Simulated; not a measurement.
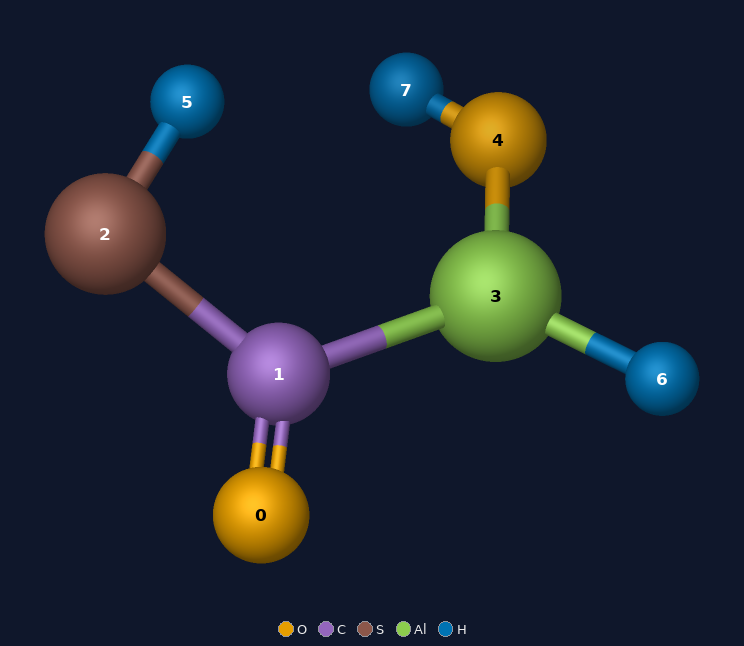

The picture shows the input geometry. Atoms are numbered from 0, in the order of the input.

Input:

```yaml
crystal:
  periodic: [false, false, false]
  atoms:
    - {symbol: O, position_ang: [1.300590, -1.341448, 1.495675]}
    - {symbol: C, position_ang: [0.828545, -0.423445, 0.877903]}
    - {symbol: S, position_ang: [1.070362, 1.263644, 1.489339]}
    - {symbol: Al, position_ang: [-0.247367, -0.760153, -0.789404]}
    - {symbol: O, position_ang: [-1.474010, 0.317047, -1.218154]}
    - {symbol: H, position_ang: [0.407137, 1.858101, 0.484087]}
    - {symbol: H, position_ang: [0.023852, -2.016486, -1.689851]}
    - {symbol: H, position_ang: [-1.817009, 1.045639, -0.705395]}
basis:
  gaussian: {orbitals: def2-SVP}
hamiltonian: {xc: {name: PBE}}
md: {timestep: 1 fs, n_steps: 20, ensemble: nvt_nose_hoover, temperature: 300, initial_velocities: maxwell_boltzmann, seed: 824}
```

It was started with:

```sh
dft run in.yaml --threads 2 --pin off --events-out ev --progress --plain --max-ram 4352MiB
```

Result (its end):

```
mean field -22589.68204695 eV, -830.1555033889 hartree, gradient 8.7e-6 eV, S^2 0.000000; 1 other end points of the search recorded, 0 dependent functions left out
the calculation of the forces begins
reference -22589.68208146 eV, -830.1555046573 hartree; 27, 27 occupied and 66, 66 virtual orbitals, 1016 factors
md step    20: t =    20.00 fs  T =   179.3 K  F+E_penalty+E_count = -22589.68204695 eV  E_kin = 0.139081 eV  conserved = -22589.54428278 eV  (31 SCF iters)
Total energy: -22589.68208146 eV, -830.1555046573 hartree
Atom 0 at     1.363810    -1.379670     1.468023 Å, force     0.591790    -0.896259     0.683396 eV/Å
Atom 1 at     0.901852    -0.458926     0.854505 Å, force    -0.552965     1.103763    -0.474974 eV/Å
Atom 2 at     1.032347     1.282191     1.503026 Å, force    -0.373509     0.510050    -0.938527 eV/Å
Atom 3 at    -0.270803    -0.777912    -0.736910 Å, force    -0.802006     0.324974    -0.340454 eV/Å
Atom 4 at    -1.445000     0.385745    -1.294930 Å, force    -0.298445     0.356308     0.921400 eV/Å
Atom 5 at     0.440796     1.884539     0.355925 Å, force     0.476188    -0.593776     0.988884 eV/Å
Atom 6 at    -0.345812    -2.194699    -1.424676 Å, force     0.150501    -0.104039    -0.141762 eV/Å
Atom 7 at    -1.981989     1.021959    -0.746582 Å, force     0.808447    -0.701021    -0.697963 eV/Å
Dipole moment:    -0.302180     0.356301    -0.190333 e Å
```

Self-consistency was reached.

Time and hardware: the run behind this (8 atoms in its input) took 34 s (wall time) on 2 threads of Arm Neoverse V1. The host was shared, so the time is rough. The program was a development build.
